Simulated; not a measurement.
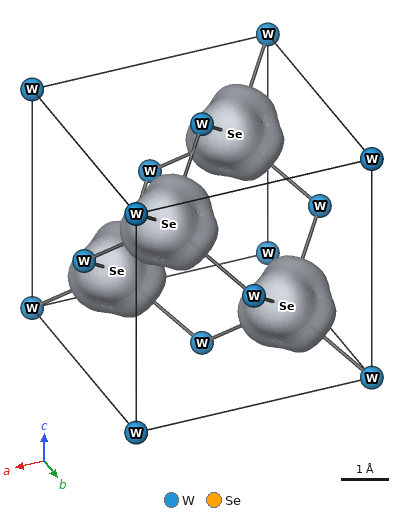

Figure 1: WSe. Isosurface of the electron localisation function at 0.7 (grey), seen at an oblique angle. Core shells and regions of very low density are left out. Sticks mark near contacts.

Space group F-43m; started from the zinc blende prototype, which need not be the ambient phase; computed pressure about 4 GPa in this cell; Hubbard U of 4 eV on W d only.

Computed with an electronic-structure code, DFT PBEsol+U, scalar-relativistic, plane waves, PAW.

Core electrons are frozen (PAW), and the valence fields are smoothed inside the atomic spheres.

```
CELL_PARAMETERS angstrom
5.58467 0.00000 0.00000
0.00000 0.00000 -5.58467
0.00000 5.58467 0.00000
ATOMIC_POSITIONS crystal
W 0.50000 0.50000 0.00000
W 0.00000 0.50000 0.50000
W 0.00000 0.00000 0.00000
W 0.50000 0.00000 0.50000
Se 0.25000 0.75000 0.25000
Se 0.75000 0.75000 0.75000
Se 0.75000 0.25000 0.25000
Se 0.25000 0.25000 0.75000
```

Describe the localisation domains.

The surface consists of four regions wrapped around Se (the valence shell of each), counted in one cell of 8 atoms. Regions shared between cells count once.

Values along some short contacts:
W–Se (2.42 Å): the ELF is about 0.45 at the midpoint.

Cost: a run of the PBEsol+U single point behind this (2 atoms in its input) took 15 s of wall time on one thread of Arm Neoverse V1, with a peak memory of 0.41 GiB. Command: `dft run input.yaml --threads 1 --pin off --max-ram 2560MiB --backend cpu --events-out ev --progress --plain --runs-dir out`. The host was shared, so the time is rough. The program was a development build.
